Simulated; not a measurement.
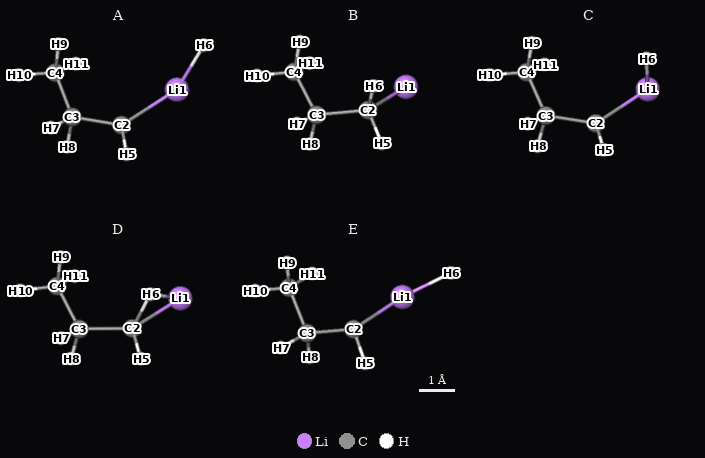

5 geometries from one relaxation of C3H7Li, in shuffled order. The picture is a ball-and-stick view, seen at a tilt.



Level of theory: RKS PBE-D4/def2-SVP. Set-up: force threshold 0.03 eV/Å; at most 250 steps.

Q: Put them in the order of the run, from the start to the converged end.

A: E, A, C, D, B. They are steps 0, 6, 11, 16, 23, at +369.8 kJ/mol, +296.5 kJ/mol, +261.0 kJ/mol, +59.5 kJ/mol relative to the last. The atom that moves furthest after the best rigid fit is H6 (2.78 Å). Largest moves by element: H 2.78 Å, Li 0.93 Å, C 0.60 Å. Near-neighbour distances that change, for instance: C2–H6 3.421 → 1.120 Å, Li1–H6 1.590 → 2.576 Å, Li1–C2 1.989 → 2.013 Å, C4–H9 1.095 → 1.112 Å. New bonds form: C2–H6 (3.42 → 1.12 Å). Bonds break: Li1–H6 (1.59 → 2.58 Å). After 23 geometry steps the energy has fallen by 369.8 kJ/mol. The largest force component goes from 2 to 0.022 eV/Å.

Timing: the run behind this (11 atoms in its input) took 34 s of wall time on 2 threads of AMD EPYC 7B13. Command: `dft run in.yaml --threads 2 --pin off --events-out ev --progress --plain --max-ram 4352MiB`. The host was shared with other jobs. The program was a development build.
